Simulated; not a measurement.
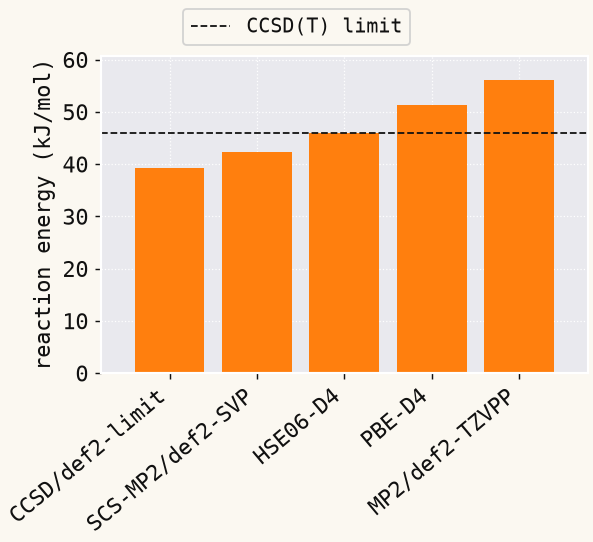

Electronic reaction energy of BBr₃ (BrB(Br)Br) + H₂ ([H][H]) → BHBr₂ (BrBBr) + HBr (Br) (SMILES in brackets) at several levels (functionals in def2-TZVPP unless a basis is named), isolated molecules at PBE0-D4 triple-zeta geometries, minima by their frequencies, no zero-point or thermal terms. The line is frozen-core CCSD(T) at the basis limit (MP2 extrapolated from triple and quadruple zeta, plus CCSD(T) less MP2 in a smaller set). The distance of SCS-MP2/def2-SVP and MP2/def2-TZVPP to the limit includes basis error. The limit lies 4.4 kJ/mol from CCSD(T)/def2-TZVPP, so the line itself is uncertain by a part of that.

Which level comes closest to the line (CCSD(T) limit), and which misses most?

Answer. Closest HSE06-D4 (46.0 kJ/mol), against 45.9 kJ/mol; farthest MP2/def2-TZVPP (56.2 kJ/mol).

Give the values.

Answer.
| level | kJ/mol | less CCSD(T) limit |
| --- | --- | --- |
| CCSD/def2-limit | 39.2 | −6.7 |
| SCS-MP2/def2-SVP | 42.3 | −3.6 |
| HSE06-D4 | 46.0 | 0.0 |
| PBE-D4 | 51.3 | 5.4 |
| MP2/def2-TZVPP | 56.2 | 10.2 |
| CCSD(T) limit | 45.9 | 0.0 |

Caveats: no scalar relativity up to krypton; outer-core shells are correlated without core-valence functions, which makes the correlated values less sure.
